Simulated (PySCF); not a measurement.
C₅H₄AlBF₂ (SMILES C#CC#CB[CH2][Al]([F])[F])

```xyz
13

C     4.0858   -1.2368   -0.6095
C     3.0224   -0.7671   -0.2878
C     1.8284   -0.2354    0.0708
C     0.7550    0.2416    0.3921
B    -0.5566    0.8398    0.7930
C    -1.5704    1.2757   -0.3029
Al   -2.4883   -0.4716   -0.5531
F    -1.6757   -1.8996   -0.6969
F    -4.1308   -0.6208   -0.6307
H     5.0081   -1.6503   -0.8884
H    -0.8180    0.9544    1.9334
H    -2.3359    1.9961   -0.0107
H    -1.1284    1.5742   -1.2559
```

Geometry: GFN2-xTB.

Theory: CAM-B3LYP/def2-SVPD, SCF density, gas phase (PySCF).

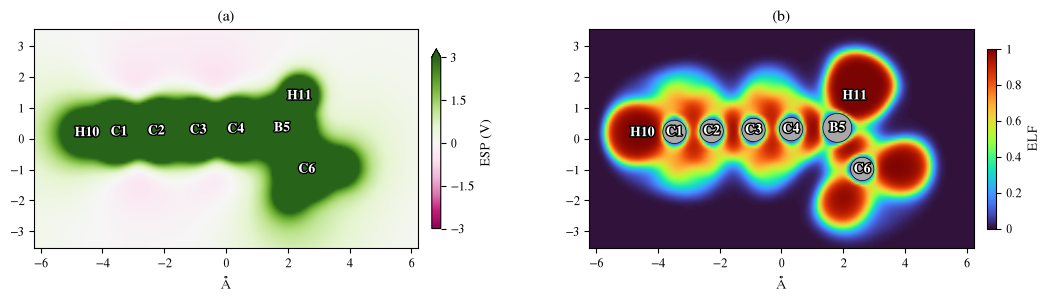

Figure 1. (a) electrostatic potential; (b) ELF on the plane of atoms C4, B5 and C6. Grey discs cover the atomic cores in the ELF map.

Interpret the plot.

Answer. The section cuts through C, B and H sites. C–C (1.21 Å): the ELF peaks at about 0.85 between the atoms; a multiple bond. C–B (1.50 Å): the ELF peaks at about 1 between the atoms; localised, covalent bonding. C–H (1.05 Å): the ELF climbs to about 1 towards the hydrogen, as it does in any bond to H: an ordinary covalent bond to hydrogen. C–C (1.36 Å): the ELF peaks at about 0.95 between the atoms: a covalent bond. C–B (1.56 Å): the ELF peaks at about 0.95 between the atoms: a shared electron pair. In this plane, outside the dense part of the molecule, the potential is most negative (−0.5 V) near C3.

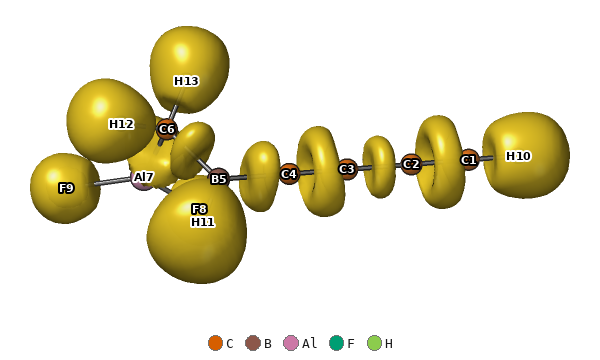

Figure 2. Isosurface of the ELF at 0.8 (yellow), seen from one side. Core shells and regions of very low density are left out.

Where are the electrons localised?

Answer. The surface consists of one region between bonded B–C atoms (shared pairs), three regions between bonded C–C atoms (shared pairs), four regions around hydrogen nuclei, one region on C in which the atom's valence shell and bonds are merged and two regions wrapped around F (the valence shell of each).

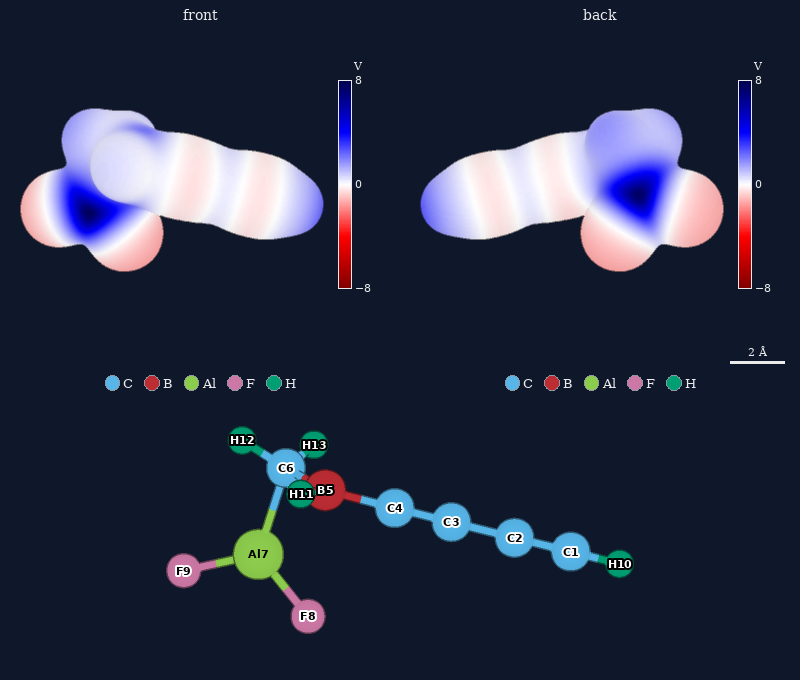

Figure 3. The electrostatic potential painted on the density surface at 0.004 e/bohr³, seen from the front and from behind; the colour scale runs from red (negative) to blue (positive). The bare structure is drawn below in the same view.

Where is the surface potential most negative and most positive?

Answer. The most negative region (about −1.3 V) lies over F8, the most positive (about +6.9 V) over Al7.

What dipole moment does the calculation give?

Answer. Its dipole moment is 2.27 D.

Timing: the TDDFT CAM-B3LYP/def2-SVPD run behind this (13 atoms in its input) needed 1.8 min of wall time on one thread of Arm Neoverse N1, with a peak memory of 1.1 GiB. The host was shared, so the time is rough.
